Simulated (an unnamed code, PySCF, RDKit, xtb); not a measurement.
**Solving C2H3ClF2Si, step by step**

Only the formula C2H3ClF2Si is given. Aim: find the structure of lowest free energy at 298.15 K, then its properties.

The funnel: GFN2-xTB relaxations, single points with a density functional, relaxations at B3LYP/6-31G*, harmonic vibrations, and a last energy at a higher level. All values are calculated.

7 further runs of the same task are left out: 7 set aside as unsound or not needed.

**1. Candidates**

A program enumerates the bonding patterns with one Lewis structure each (two rings at most, one unusual centre or charged pair), with their diastereomers. O–O, O–halogen and N–halogen bonds and N–N–N chains are not drawn. That gives 73 candidates.

c033 C=[Si](Cl)C(F)F; c035 FC/[SiH]=C(\F)Cl; c040 F[Si@H]1C[C@]1(F)Cl; c041 F[C@@H]1C[Si@]1(F)Cl; c045 FC(=[SiH2])[C@H](F)Cl; c051 C/[Si](F)=C(\F)Cl; c059 F/C=[Si](/Cl)CF; c069 C/C(F)=[Si](/F)Cl; c073 FC/C=[Si](/F)Cl; c144 FC(F)=[SiH]CCl; c151 FC(F)=C[SiH2]Cl; c155 FC/[Si](F)=C\Cl; c170 FC(F)/[SiH]=C/Cl; c174 C=[Si](F)[C@H](F)Cl; c181 FC/C=[Si](\F)Cl; c208 F[SiH2]/C=C(/F)Cl; c226 F/C=C(\F)[SiH2]Cl; c246 F/[SiH]=C\[C@H](F)Cl; c250 F[Si](F)=CCCl; c255 FC1(F)C[Si@@H]1Cl; c269 F[C@@H]1[SiH2][C@]1(F)Cl; c277 FC1(F)[SiH2][C@@H]1Cl; c316 F/C=C(/F)[SiH2]Cl; c347 F/C=C(\Cl)[SiH2]F; c357 FC/C(F)=[SiH]/Cl; c363 F[C@H]1C[Si@]1(F)Cl; c379 C[Si](Cl)=C(F)F; c380 F/[SiH]=C(\F)CCl; c381 F[SiH](F)/C=C/Cl; c383 F[SiH2]/C(F)=C\Cl; c387 F/C=[SiH]/[C@H](F)Cl; c397 F[Si]1(F)C[C@@H]1Cl; c398 F/C=[Si](\Cl)CF; c400 C=C[Si](F)(F)Cl; c403 F[C@@H]1[C@H](Cl)[Si@@H]1F; c411 F[SiH2]/C=C(\F)Cl; c429 F[SiH](F)/C=C\Cl; c455 F/C([SiH3])=C(\F)Cl; c457 FC/C(Cl)=[SiH]/F; c465 F/C=[Si](/F)CCl; and 33 more.

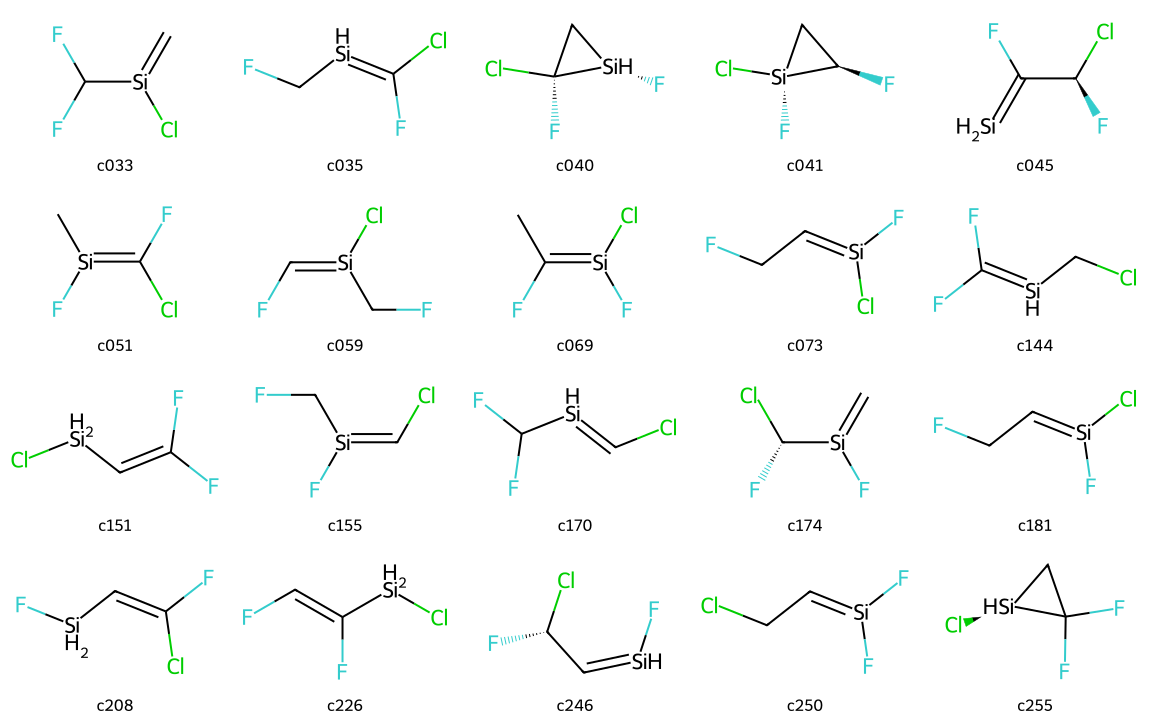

Structural formulas of the candidates (the first 20).

Candidates are built by distance geometry, with a force field where one applies, in up to four conformers (letters a to d). 6 starts with atoms placed at random are added, to find patterns that the rules miss.

**2. Cheap relaxation of all starts**

All 113 starts are relaxed the same way. One of them, c558 (atoms placed at random), in full:

File start.xyz:

```xyz
9
c558
C      1.073480     1.302410     1.365770
C     -2.106660    -0.195820     1.225210
Cl    -0.957230     1.676570     1.557130
F      0.968560    -0.204420    -1.199980
F     -0.494240     1.654370    -0.508410
Si     1.657120     0.267170     0.139640
H     -0.541570     0.316000     2.297340
H     -1.485540     1.522820    -0.737980
H      1.940920    -0.830490     0.730330
```

Launch:

```bash
$ xtb start.xyz --gfn 2 --opt
```

Output, cut to the lines that bear on the results:

```text
* xtb version 6.7.1
[...]
          :  # basis functions                  39          :
[...]
          :  # electrons                        36          :
[...]
          :  Hamiltonian                  GFN2-xTB          :
[...]
          :  net charge                          0          :
          :  unpaired electrons                  0          :
[...]
   *** convergence criteria satisfied after 36 iterations ***
[...]
   *** GEOMETRY OPTIMIZATION CONVERGED AFTER 85 ITERATIONS ***
[...]
   *** convergence criteria satisfied after 3 iterations ***
[...]
         ::                     SUMMARY                     ::
         :::::::::::::::::::::::::::::::::::::::::::::::::::::
         :: total energy             -21.411400214646 Eh    ::
         :: gradient norm              0.000801893606 Eh/a0 ::
         :: HOMO-LUMO gap              3.039686520632 eV    ::
         ::.................................................::
         :: SCC energy               -21.512816968457 Eh    ::
         :: -> isotropic ES            0.039604206163 Eh    ::
         :: -> anisotropic ES          0.000434162884 Eh    ::
         :: -> anisotropic XC         -0.001448830861 Eh    ::
         :: -> dispersion             -0.005806838184 Eh    ::
         :: repulsion energy           0.101416753811 Eh    ::
         :: add. restraining           0.000000000000 Eh    ::
         :: total charge              -0.000000000000 e     ::
         :::::::::::::::::::::::::::::::::::::::::::::::::::::
[...]
        18        2.0000           -0.3610766              -9.8254 (HOMO)
        19                         -0.2493701              -6.7857 (LUMO)
[...]
          | TOTAL ENERGY              -21.411400214646 Eh   |
          | GRADIENT NORM               0.000801893606 Eh/α |
          | HOMO-LUMO GAP               3.039686520632 eV   |
           -------------------------------------------------
[...]
```

**3. What the search left**

113 of the 113 relaxations converged; 28 ended on a minimum already found. 85 distinct structures remain, the lowest 22 here:

| label | start | SMILES after | spin | energy (kcal/mol) | note |
| --- | --- | --- | --- | --- | --- |
| c400a | drawn | C=C[Si](F)(F)Cl | singlet | 0.0 |  |
| c381a | drawn | F[SiH](F)/C=C/Cl | singlet | 13.4 |  |
| c429a | drawn | F[SiH](F)/C=C\Cl | singlet | 13.6 |  |
| c429b | drawn | F[SiH](F)/C=C\Cl | singlet | 15.1 |  |
| c678a | drawn | C=C(Cl)[SiH](F)F | singlet | 15.6 |  |
| c678b | drawn | C=C(Cl)[SiH](F)F | singlet | 16.5 |  |
| c919a | drawn | F/C=C/[Si@H](F)Cl | singlet | 27.9 |  |
| c635a | drawn | F/C=C\[Si@H](F)Cl | singlet | 27.9 |  |
| c919b | drawn | F/C=C/[Si@H](F)Cl | singlet | 28.5 |  |
| c635b | drawn | F/C=C\[Si@H](F)Cl | singlet | 29.7 |  |
| c552a | drawn | C=C(F)[Si@H](F)Cl | singlet | 30.9 |  |
| c552b | drawn | C=C(F)[Si@H](F)Cl | singlet | 31.4 |  |
| c250a | drawn | F[Si](F)=CCCl | singlet | 41.0 |  |
| c928a | drawn | CC(Cl)=[Si](F)F | singlet | 43.7 |  |
| c397a | drawn | [CH2][CH][Cl].[F][Si][F] ‡ | singlet | 47.6 | fell apart |
| c411a | drawn | F[SiH2]/C=C(\F)Cl | singlet | 48.8 |  |
| c208a | drawn | F[SiH2]/C=C(/F)Cl | singlet | 48.9 |  |
| c208b | drawn | F[SiH2]/C=C(/F)Cl | singlet | 49.8 |  |
| c073a | drawn | FC/C=[Si](/F)Cl | singlet | 50.0 |  |
| c181b | drawn | FC/C=[Si](\F)Cl | singlet | 50.4 |  |
| c822a | drawn | F/C=C(/Cl)[SiH2]F | singlet | 51.6 |  |
| c347a | drawn | F/C=C(\Cl)[SiH2]F | singlet | 52.1 |  |

‡ marks the bonded skeleton alone, with all bonds drawn single: no Lewis structure was assigned that passes a check against the bond lengths.

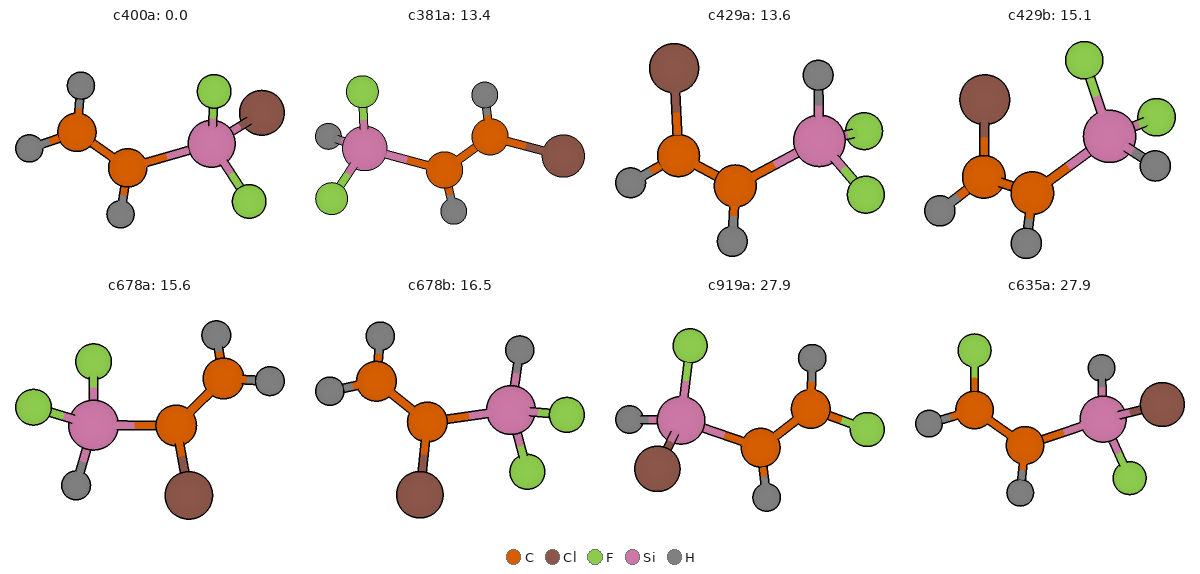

The 8 lowest minima that did not fall apart, with their GFN2-xTB energies in kcal/mol.

**4. Single points on the low minima**

A choice of the minima (the low ones first, few conformers of a pattern, up to a cap) and the lowest that fell apart get a single point at r2SCAN-D4/def2-SVP on the tight-binding geometry, and one at HF/STO-3G for comparison. The lowest singlets are also tried as triplets at the same geometry (label ending in t). The first, c400a:

File input.yaml:

```yaml
crystal:
  periodic: [false, false, false]
  atoms:
    - {symbol: C, position_ang: [-1.214909, -0.989025, 2.864992]}
    - {symbol: C, position_ang: [-0.914412, -0.101181, 1.926432]}
    - {symbol: Cl, position_ang: [-2.831306, 2.417488, 1.089767]}
    - {symbol: F, position_ang: [0.054118, 2.551126, 1.568917]}
    - {symbol: F, position_ang: [-1.320428, 2.188837, 3.588691]}
    - {symbol: Si, position_ang: [-1.234823, 1.735752, 2.056699]}
    - {symbol: H, position_ang: [-1.675161, -0.699355, 3.795055]}
    - {symbol: H, position_ang: [-1.005487, -2.039791, 2.744744]}
    - {symbol: H, position_ang: [-0.450846, -0.454190, 1.012966]}
basis:
  gaussian: {orbitals: def2-SVP}
hamiltonian: {xc: {name: r2SCAN}, dispersion: d4}
scf: {lower_state_search: off}
output: {orbitals: {seedname: orbitals}}
```

Launch:

```bash
$ dft run input.yaml --threads 2 --pin off --max-ram 4350MiB --events-out events.jsonl --progress --plain --runs-dir runs
```

Output, cut to the lines that bear on the results:

```text
Warning: RAYON_NUM_THREADS=2 ignored (pool sized by the plan → 2); use --threads N
Functional definition: r2SCAN
  name "r2SCAN"
[...]
1177 factors; their error is unknown
[...]
mean field -27943.84809639 eV, -1026.9174765218 hartree, gradient 2.8e-6 eV, S^2 0.000000; 0 other end points of the search recorded, 0 dependent functions left out
reference -27943.84810465 eV, -1026.9174768252 hartree; 32, 32 occupied and 75, 75 virtual orbitals, 1177 factors
Total energy: -27943.90540965 eV, -1026.9195827454 hartree
Checks for a lower state left out: stability, starts, cluster_reference, orbital_swaps, neighbouring_geometries, increment
```

It took 0.84 s on 2 threads of Intel Xeon 6975P-C (Granite Rapids), shared host.

Relative energies in kcal/mol, each column from its lowest structure that stays in one piece:

| label | SMILES | spin | GFN2-xTB | HF/STO-3G | r2SCAN-D4/def2-SVP |
| --- | --- | --- | --- | --- | --- |
| c400a | C=C[Si](F)(F)Cl | singlet | 0.0 | 0.0 | 0.0 |
| c381a | F[SiH](F)/C=C/Cl | singlet | 13.4 | 37.3 | 35.3 |
| c429a | F[SiH](F)/C=C\Cl | singlet | 13.6 | 37.9 | 35.9 |
| c429b | F[SiH](F)/C=C\Cl | singlet | 15.1 | 38.3 | 36.9 |
| c678a | C=C(Cl)[SiH](F)F | singlet | 15.6 | 37.0 | 37.2 |
| c678b | C=C(Cl)[SiH](F)F | singlet | 16.5 | 37.7 | 38.2 |
| c397a | [CH2][CH][Cl].[F][Si][F] ‡ | singlet | 47.6 | 73.4 | 70.8 |
| c400at | C=C[Si](F)(F)Cl | triplet | – | – | 94.1 |
| c381at | F[SiH](F)/C=C/Cl | triplet | – | – | 124.4 |

‡ marks the bonded skeleton alone, with all bonds drawn single: no Lewis structure was assigned that passes a check against the bond lengths.

**5. A second chance for lost patterns**

Some ordinary bonding patterns rearranged or fell apart under GFN2-xTB. Their starts are relaxed at r2SCAN-D4/def2-SVP instead (label ending in r). The first, c041ar:

File input.yaml:

```yaml
crystal:
  periodic: [false, false, false]
  atoms:
    - {symbol: C, position_ang: [-2.114420, 1.171077, 0.943212]}
    - {symbol: C, position_ang: [-2.022290, 1.609543, 2.359546]}
    - {symbol: Cl, position_ang: [-0.004716, 3.723352, 0.760321]}
    - {symbol: F, position_ang: [-3.133858, 1.779318, 0.185374]}
    - {symbol: F, position_ang: [0.665732, 0.852242, 1.403666]}
    - {symbol: Si, position_ang: [-0.444129, 1.743572, 0.672016]}
    - {symbol: H, position_ang: [-2.264188, 0.164631, 0.830407]}
    - {symbol: H, position_ang: [-2.085037, 2.662433, 2.578121]}
    - {symbol: H, position_ang: [-1.437302, 1.064381, 3.039260]}
basis:
  gaussian:
    orbitals: def2-SVP
magnetization:
  spin_polarized: false
  initial_magnetization: 0
hamiltonian:
  xc: r2scan
  dispersion: d4
scf:
  lower_state_search: "off"
relax:
  f_tol: 0.01
output: {orbitals: {seedname: orbitals}}
```

Launch:

```bash
$ dft run input.yaml --threads 2 --pin off --max-ram 4350MiB --events-out events.jsonl --progress --plain --runs-dir runs
```

Output, cut to the lines that bear on the results:

```text
Warning: RAYON_NUM_THREADS=2 ignored (pool sized by the plan → 2); use --threads N
[...]
[... 2 set-up lines as earlier in the session ...]
[...]
1177 factors; their error is unknown
[...]
mean field -27939.17001785 eV, -1026.7455603062 hartree, gradient 6.3e-6 eV, S^2 0.000000; 0 other end points of the search recorded, 0 dependent functions left out
[...]
reference -27939.17002562 eV, -1026.7455605918 hartree; 32, 32 occupied and 75, 75 virtual orbitals, 1177 factors
[...]
Atom 5 at    -0.424118     1.857164     1.121173 Å, force    -0.001325    -0.001329     0.002924 eV/Å
Atom 6 at    -2.225372     0.081892     0.816579 Å, force     0.001206    -0.001335    -0.000448 eV/Å
Atom 7 at    -2.257342     2.627069     2.569437 Å, force    -0.003053    -0.000722    -0.000336 eV/Å
Atom 8 at    -1.872862     0.948440     3.167606 Å, force     0.002282    -0.000135    -0.001364 eV/Å
Dipole moment:    -0.042080    -0.130839     0.253013 e Å
Checks for a lower state left out: stability, starts, cluster_reference, orbital_swaps, neighbouring_geometries, increment
```

Run time: 20 s. Hardware: 2 threads of Intel Xeon 6975P-C (Granite Rapids), shared host.

Energies at r2SCAN-D4/def2-SVP after that relaxation, from the lowest structure of the screen (which was not relaxed at this level):

| label | SMILES | spin | energy (kcal/mol) |
| --- | --- | --- | --- |
| c041ar | F[C@@H]1C[Si@]1(F)Cl | singlet | 65.1 |

**6. Refinement at B3LYP/6-31G***

3 candidates are relaxed at B3LYP/6-31G* (chosen among the lowest in one piece). The first, c400a:

File input.yaml:

```yaml
crystal:
  periodic: [false, false, false]
  atoms:
    - {symbol: C, position_ang: [-1.214909, -0.989025, 2.864992]}
    - {symbol: C, position_ang: [-0.914412, -0.101181, 1.926432]}
    - {symbol: Cl, position_ang: [-2.831306, 2.417488, 1.089767]}
    - {symbol: F, position_ang: [0.054118, 2.551126, 1.568917]}
    - {symbol: F, position_ang: [-1.320428, 2.188837, 3.588691]}
    - {symbol: Si, position_ang: [-1.234823, 1.735752, 2.056699]}
    - {symbol: H, position_ang: [-1.675161, -0.699355, 3.795055]}
    - {symbol: H, position_ang: [-1.005487, -2.039791, 2.744744]}
    - {symbol: H, position_ang: [-0.450846, -0.454190, 1.012966]}
basis:
  gaussian:
    orbitals: 6-31G_st_-spherical.json
relax:
  f_tol: 0.003
hamiltonian:
  xc: {name: B3LYP}
total_charge: 0
scf:
  lower_state_search: off
```

The basis set 6-31G* is read from a file made from the Basis Set Exchange's data (not shown).

Launch:

```bash
$ dft run input.yaml --threads 2 --pin off --max-ram 4350MiB --events-out events.jsonl --progress --plain --runs-dir runs
```

Output, cut to the lines that bear on the results:

```text
Warning: RAYON_NUM_THREADS=2 ignored (pool sized by the plan → 2); use --threads N
[...]
Functional definition: B3LYP
  name "B3LYP"
[...]
1064 factors; integrals over basis functions are off by at most 3.9e-4 eV
[...]
mean field -27960.78893758 eV, -1027.5400409525 hartree, gradient 2.3e-6 eV, S^2 0.000000; 0 other end points of the search recorded, 0 dependent functions left out
[...]
Atom 5 at    -1.214532     1.715129     2.086470 Å, force     0.000791    -0.000853    -0.000586 eV/Å
Atom 6 at    -1.327112    -0.591780     3.904760 Å, force     0.000485     0.000164     0.000051 eV/Å
Atom 7 at    -0.989865    -2.016328     2.780907 Å, force    -0.000096    -0.000439     0.000458 eV/Å
Atom 8 at    -0.795000    -0.492257     0.868688 Å, force    -0.000420     0.000544     0.000170 eV/Å
Dipole moment:     0.072961    -0.561461     0.030552 e Å
Checks for a lower state left out: stability, starts, cluster_reference, orbital_swaps, neighbouring_geometries, increment
```

Run time: 14 s. Hardware: 2 threads of Intel Xeon 6975P-C (Granite Rapids), shared host.

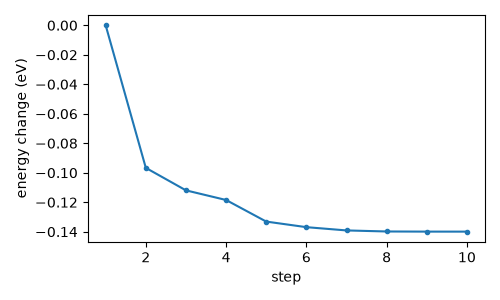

Energy along the run, all evaluated steps.

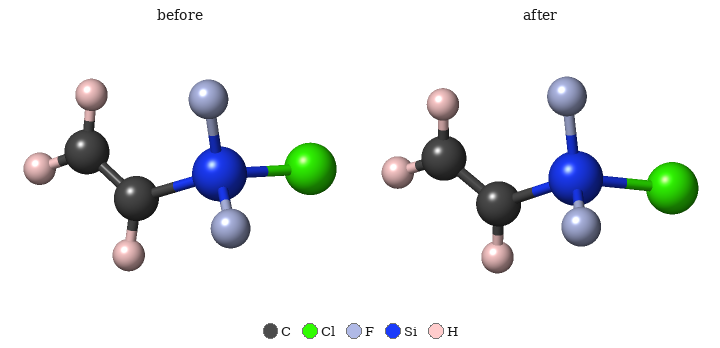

Before and after, at one scale.

After the run. Bond lengths: C1–C2 1.340 Å, C2–Si6 1.838 Å, Cl3–Si6 2.053 Å, F4–Si6 1.600 Å, F5–Si6 1.600 Å, C1–H7 1.087 Å, C1–H8 1.088 Å, C2–H9 1.090 Å. Some angles: C1–C2–Si6 121.2°, C2–Si6–Cl3 112.2°, C2–Si6–F4 112.2°, C2–Si6–F5 109.6°, Cl3–Si6–F4 107.1°, Cl3–Si6–F5 108.5°, F4–Si6–F5 107.0°, C1–C2–H9 119.5°, Si6–C2–H9 119.4°, C2–C1–H7 121.9°.

[end of part 1 of 3]
